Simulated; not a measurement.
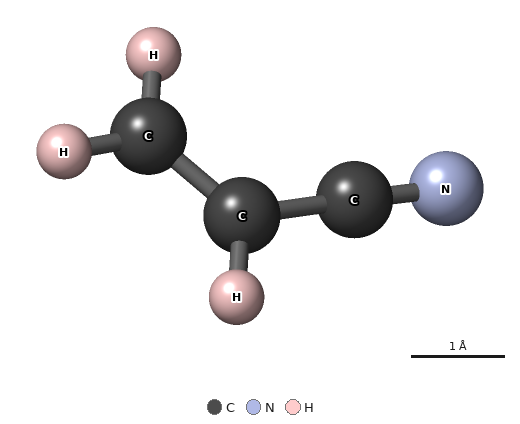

*The structure as given in the input (ball-and-stick view, seen at a tilt).*

Bond lengths as drawn: C–C 1.33 to 1.42 Å, C–H 1.08 Å and C–N 1.15 Å.

# Run report: C3H3N, single-point calculation

The run: single-point calculation of C3H3N, multiplicity 3. Method and program: B3LYP/6-31G*, UKS.

The geometry is that of the parent species in another charge or spin state. The geometry comes from this level: PBE0-D4/def2-TZVP.

**Input file**
```yaml
crystal:
  periodic: [false, false, false]
  atoms:
    - {symbol: C, position_ang: [-0.540840, 0.829550, -0.350560]}
    - {symbol: C, position_ang: [0.371580, 0.105220, 0.289410]}
    - {symbol: C, position_ang: [0.413320, -1.315880, 0.218830]}
    - {symbol: N, position_ang: [0.465120, -2.465750, 0.175380]}
    - {symbol: H, position_ang: [-1.304630, 0.366690, -0.963300]}
    - {symbol: H, position_ang: [-0.540500, 1.909410, -0.272510]}
    - {symbol: H, position_ang: [1.135950, 0.570750, 0.902750]}
basis:
  gaussian: {orbitals: 6-31G_st_-spherical.json, fitting: {mean_field: cc-pVTZ-jkfit}}
total_charge: 0
magnetization: {spin_polarized: true, initial_magnetization: 2}
hamiltonian: {xc: {name: B3LYP}}
```

Command:
```bash
dft run run.yaml --threads 1 --pin off --max-ram 3480MiB --events-out events.jsonl --progress --plain --runs-dir runs
```

**The program's output**
```
Functional definition: B3LYP
  name "B3LYP"
  parameter a0 = 0.2
  parameter ax = 0.72
  parameter ac = 0.81
  exchange = (1 - a0 - ax)*slater_x + ax*b88_x + a0*exact_x
  correlation = (1 - ac)*vwn_rpa_c + ac*lyp_c
406 factors; integrals over basis functions are off by at most 2.0e-1 eV
mean field evaluation 1: about -4639.9282 eV, gradient 3.1e1 eV
mean field evaluation 2: about -4634.6174 eV, gradient 4.5e1 eV
mean field evaluation 4: about -4644.5484 eV, gradient 2.1e0 eV
mean field evaluation 8: about -4644.5808 eV, gradient 1.6e-1 eV
mean field evaluation 16: about -4644.5811 eV, gradient 8.4e-5 eV
mean field -4644.58113019 eV, -170.6852083243 hartree, gradient 8.4e-5 eV, S^2 2.014935; 0 other end points of the search recorded, 0 dependent functions left out
reference -4644.58130152 eV, -170.6852146205 hartree; 15, 13 occupied and 47, 49 virtual orbitals, 406 factors
Total energy: -4644.58130152 eV, -170.6852146205 hartree
```

**Key numbers**

```json
{"quantity": "outcome", "value": "converged"}
{"quantity": "total energy", "value": "−170.685215 hartree"}
{"quantity": "basis functions", "value": "62"}
{"quantity": "⟨S²⟩", "value": "2.015"}
{"quantity": "SCF solution under orbital rotations", "value": "stable"}
{"quantity": "hardware", "value": "1 thread of Arm Neoverse V1, 24 GiB of memory available, shared host"}
{"quantity": "wall time", "value": "1.8 s"}
{"quantity": "peak memory", "value": "0.11 GiB"}
```
